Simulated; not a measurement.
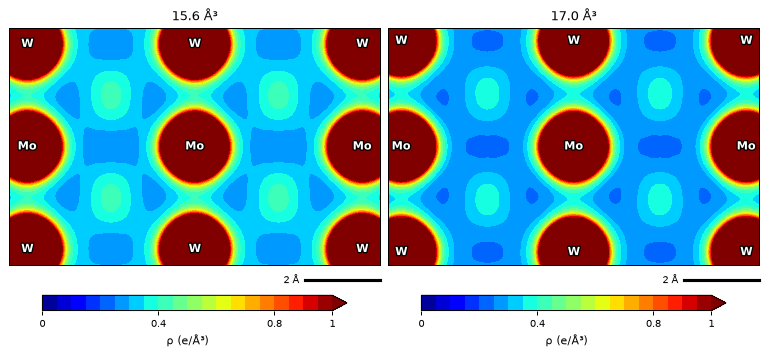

MoW₃. The valence electron density of cells scaled evenly to different volumes (given per atom above each panel), on the (101̄) plane of each (indices in the axes of the cell below), at one length scale and on one colour scale.

A structure generated by program, which may or may not match a known phase; computed without spin polarisation.

Computed with DFT PBE, scalar-relativistic, plane waves, PAW.

The largest cell:

```
Mo W
1.0
     4.58357    0.00000    0.00000
     0.00000    4.58357    0.00000
     0.00000    0.00000    3.23894
Mo W
1 3
Direct
  0.50000 0.50000 0.00000
  0.00000 0.00000 0.00000
  0.50000 0.00000 0.50000
  0.00000 0.50000 0.50000
```

| volume (Å³/atom) | Mo–W contact in the plane (Å) | ρ at its midpoint (e/Å³) | pressure (GPa) | 
| --- | --- | --- | --- |
| 15.57 | 2.724 | 0.401 | 9.5 | 
| 16.53 | 2.780 | ? | ? | 
| 17.01 | 2.806 | 0.357 | −15.1 | 

> Estimate the missing row, and compare with the calculation.

Over the known rows ln ρ falls by 1.42 per Å of Mo–W distance (the line through the two), which gives 0.370 e/Å³ at 2.780 Å; the calculation gives 0.370 e/Å³. For the pressure, a straight line in volume between the neighbouring rows gives −6.9 GPa; the calculation gives −8.1, lower because pressure rises ever faster on compression.

Run times: 3 timed runs behind this (PBE fixed-volume relaxation; inputs of 4 atoms) took 69 to 76 s of wall time each, on one thread of Intel Xeon at 2.5 GHz (Skylake/Cascade Lake). Launch command: `dft run input.yaml --threads 1 --pin off --max-ram 2560MiB --backend cpu --events-out ev --progress --plain --runs-dir out`. The hosts were shared, and the program was a development build.
